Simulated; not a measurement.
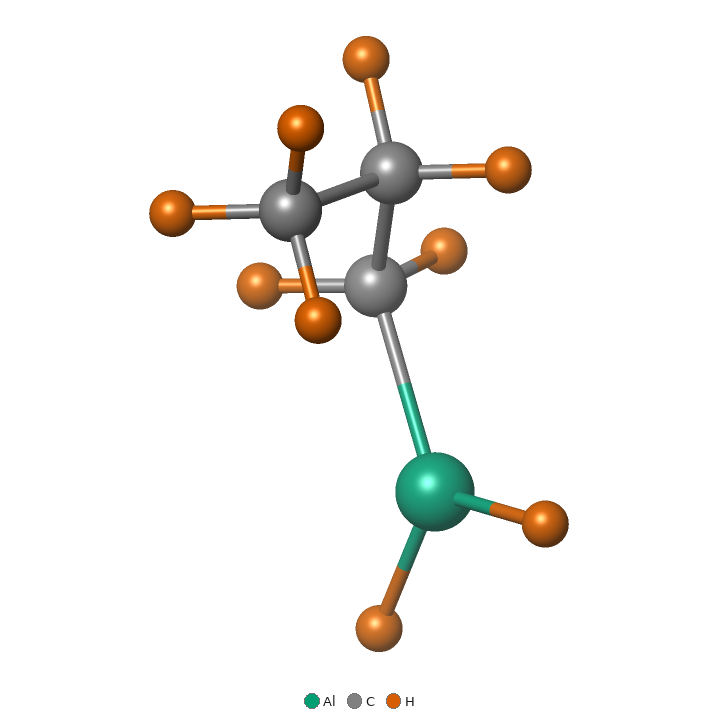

Ball-and-stick drawing of a structure. Every bond is drawn as one stick, whatever its order.

The computed structure is the end point of a PBE0-D4/def2-TZVP optimisation.

> What is the molecular formula?

C3H9Al, 13 atoms: 3 carbon, 9 hydrogen and 1 aluminium.

> Count the bonded pairs by element.

7 C–H, 2 C–C, 2 Al–H, 1 C–Al. Sticks follow a distance rule.

> What is the point group of this geometry?

C1.

Run time: the PBE0-D4/def2-TZVP run behind this (13 atoms in its input) took 1.9 min of wall time on 4 threads (processor not recorded). The program was a development build.
